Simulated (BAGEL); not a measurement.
**HF/STO-3G (density fitting with qzvpp-jkfit) run of H3O+ (oxonium)**

Aim: the energy change on altering one bond length of H3O+ (oxonium) at HF/STO-3G (density fitting with qzvpp-jkfit), from 2 runs. 

Program for the calculation: BAGEL 1.2.2.

## Step 1: The structure to begin with

H3O+: 4 atoms, total charge +1, spin state singlet. As SMILES, `[OH3+]`. The coordinates come from a GFN2-xTB relaxation.

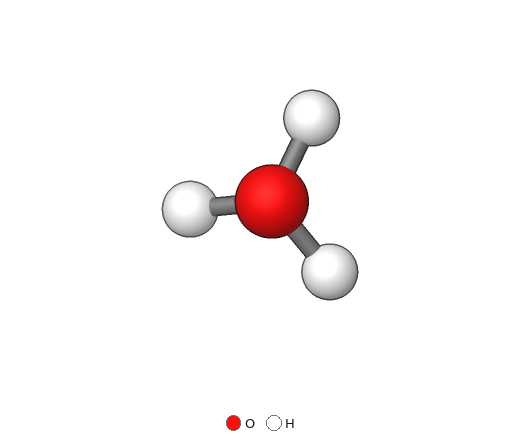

Viewed from a chosen angle; oxygen red, hydrogen white.

## Step 2: A single-point energy at HF/STO-3G (density fitting with qzvpp-jkfit)

Input file hf.json:

```json
{ "bagel": [

{
  "title": "molecule",
  "basis": "sto-3g",
  "df_basis": "qzvpp-jkfit",
  "angstrom": true,
  "geometry": [
    { "atom": "O", "xyz": [    0.196050,   -0.061020,   -0.056900 ] },
    { "atom": "H", "xyz": [    0.214230,    0.919440,    0.016470 ] },
    { "atom": "H", "xyz": [   -0.413410,   -0.366620,   -0.765680 ] },
    { "atom": "H", "xyz": [    0.003130,   -0.491800,    0.806120 ] }
  ]
},
{ "title": "hf", "charge": 1 },
{ "title": "print", "file": "orbitals.molden", "orbitals": true }

]}
```

Run with:

```console
$ BAGEL_NUM_THREADS=1 BAGEL hf.json > hf.out
```

Output:

```text
* using 1 threads per process

  ===============================================================
  ===============================================================

  *** Geometry ***

  { "atom" : "O", "xyz" : [      0.370481,     -0.115311,     -0.107525 ] },
  { "atom" : "H", "xyz" : [      0.404836,      1.737490,      0.031124 ] },
  { "atom" : "H", "xyz" : [     -0.781232,     -0.692811,     -1.446925 ] },
  { "atom" : "H", "xyz" : [      0.005915,     -0.929367,      1.523346 ] },

  Number of auxiliary basis functions:      131

  Since a DF basis is specified, we compute 2- and 3-index integrals:
    o Being stored without compression. Storage requirement is 0.000 GB

  Number of basis functions:        8
  Number of electrons      :       11

    * METHOD: MOLECULE                             0.03

  *** RHF ***

  === Nuclear Repulsion ===
    13.8867713276

      * DIIS with orbital gradients will be used.

  === RHF iteration (sto-3g) ===
      0        -75.32407467          0.02083137           0.00
      1        -75.32961953          0.00412185           0.00
      2        -75.33003526          0.00127761           0.00
      3        -75.33008247          0.00022327           0.00
      4        -75.33008479          0.00003664           0.00
      5        -75.33008485          0.00000016           0.00
      6        -75.33008485          0.00000000           0.00
    * SCF iteration converged.

    * Permanent dipole moment:
           (    0.650392,    -0.202510,    -0.188712) a.u.

    * METHOD: HF                                   0.07

    * METHOD: PRINT                                0.00

  ===============================================================
```

It took 0.66 s on 1 thread of Intel Xeon at 2.50GHz (Skylake/Cascade Lake), shared host; peak memory 0.08 GiB.

## Step 3: The distorted shape, same level

Input file calc.json:

```json
{ "bagel" : [

{
  "title" : "molecule",
  "basis" : "sto-3g",
  "df_basis" : "qzvpp-jkfit",
  "angstrom" : true,
  "geometry" : [
    { "atom" : "O", "xyz" : [    0.287479,   -0.015175,    0.049429 ] },
    { "atom" : "H", "xyz" : [    0.305659,    0.965285,    0.122799 ] },
    { "atom" : "H", "xyz" : [   -0.413410,   -0.366620,   -0.765680 ] },
    { "atom" : "H", "xyz" : [    0.094559,   -0.445955,    0.912449 ] }
  ]
},
{ "title" : "hf", "charge" : 1 },
{ "title" : "print", "file" : "orbitals.molden", "orbitals" : true }

]}
```

Run with:

```console
$ BAGEL_NUM_THREADS=1 BAGEL calc.json > calc.out
```

Output:

```text
* using 1 threads per process

  ===============================================================
  ===============================================================

  *** Geometry ***

  { "atom" : "O", "xyz" : [      0.543257,     -0.028677,      0.093407 ] },
  { "atom" : "H", "xyz" : [      0.577612,      1.824124,      0.232056 ] },
  { "atom" : "H", "xyz" : [     -0.781232,     -0.692811,     -1.446925 ] },
  { "atom" : "H", "xyz" : [      0.178691,     -0.842733,      1.724279 ] },

  Number of auxiliary basis functions:      131

  Since a DF basis is specified, we compute 2- and 3-index integrals:
    o Being stored without compression. Storage requirement is 0.000 GB

  Number of basis functions:        8
  Number of electrons      :       11

    * METHOD: MOLECULE                             0.05

  *** RHF ***

  === Nuclear Repulsion ===
    13.2793016152

      * DIIS with orbital gradients will be used.

  === RHF iteration (sto-3g) ===
      0        -75.30806275          0.01885225           0.00
      1        -75.31275694          0.00419190           0.00
      2        -75.31319714          0.00139987           0.00
      3        -75.31325613          0.00028870           0.00
      4        -75.31326014          0.00004990           0.00
      5        -75.31326025          0.00000522           0.00
      6        -75.31326025          0.00000113           0.00
      7        -75.31326025          0.00000005           0.00
      8        -75.31326025          0.00000001           0.00
    * SCF iteration converged.

    * Permanent dipole moment:
           (    0.713269,    -0.158123,    -0.092583) a.u.

    * METHOD: HF                                   0.07

    * METHOD: PRINT                                0.00

  ===============================================================
```

Wall time 0.57 s (1 thread of Intel Xeon at 2.50GHz (Skylake/Cascade Lake), shared host); peak memory 0.08 GiB.

## Step 4: Outcome

At HF/STO-3G (density fitting with qzvpp-jkfit):

| quantity | value |
| --- | --- |
| first shape: total energy | -75.33008 Eh |
| first shape: HOMO energy | -24.89 eV |
| first shape: LUMO energy | 2.59 eV |
| first shape: HOMO–LUMO gap | 27.49 eV |
| distorted shape: total energy | -75.31326 Eh |
| distorted shape: HOMO energy | -24.27 eV |
| distorted shape: LUMO energy | 0.84 eV |
| distorted shape: HOMO–LUMO gap | 25.11 eV |
| energy change with the O1–H3 bond stretched from 0.983 to 1.131 Å | 0.458 eV |

With the O1–H3 bond stretched from 0.983 to 1.131 Å the energy rises by 0.46 eV (44.2 kJ/mol). The first shape isn't relaxed at this level, so the change isn't measured from a minimum. The minimal basis adds a large error of its own.
